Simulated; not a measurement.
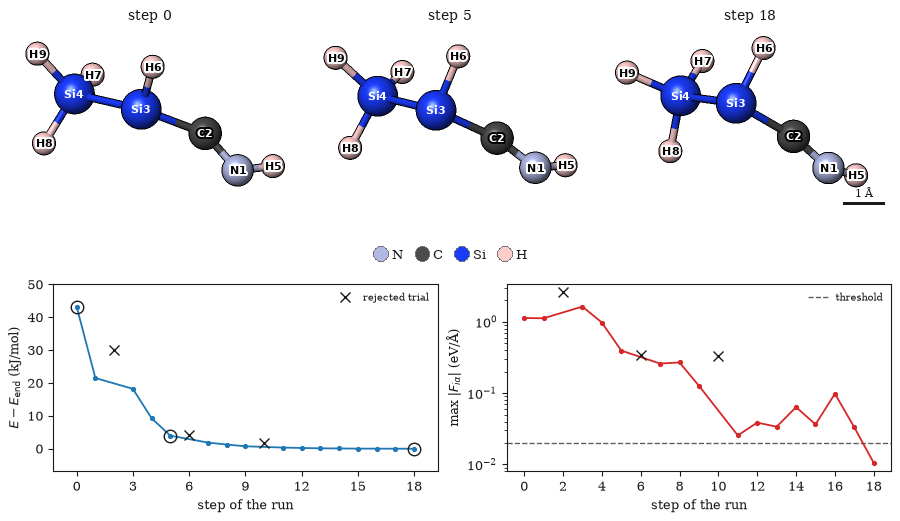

Frames of a relaxation of CH5NSi2, marked on the history of the run. A ball-and-stick model, seen from a free direction.

The run prepares the start of a later molecular dynamics calculation, from a guessed geometry.

Computed with an electronic-structure code, RKS PBE-D4/6-31G. Set-up: no spin polarisation; force threshold 0.02 eV/Å; at most 40 steps.

What happens along the run?

Answer. The atom that moves furthest after the best rigid fit is H8 (0.73 Å). Largest moves by element: H 0.73 Å, Si 0.57 Å, C 0.35 Å, N 0.25 Å. Among the contacts that change: Si3–Si4 2.281 → 2.408 Å, C2–Si3 1.777 → 1.864 Å, Si3–H6 1.467 → 1.542 Å, Si4–H7 1.465 → 1.520 Å. Bond angles that change, for instance: C2–Si3–Si4 121.9° → 95.8°, C2–N1–H5 120.4° → 141.1°, N1–C2–Si3 148.6° → 162.4°. Over 15 accepted moves (18 points after the start) the energy falls by 43.3 kJ/mol. Largest force component: 1.1 eV/Å at the start, 0.011 eV/Å at the end. The line search rejected the trial steps at points 2, 6, 10 of the run, counted from 0. From step 0 to 5: Si3 moves most (0.39 Å), energy −39.3 kJ/mol. From step 5 to 18: H8 moves most (0.52 Å), energy −3.98 kJ/mol.

Limits of the set-up: the basis has no polarisation functions, which atoms past neon need.

Timing: the PBE-D4/6-31G relaxation behind this (9 atoms in its input) took 43 s of wall time on one thread of Arm Neoverse V2, with a peak memory of 0.13 GiB. The command was `dft run input.yaml --threads 1 --pin off --max-ram 2048MiB --backend cpu --events-out ev --progress --plain --runs-dir out`. The host was shared, so the time is rough. The program was a development build.
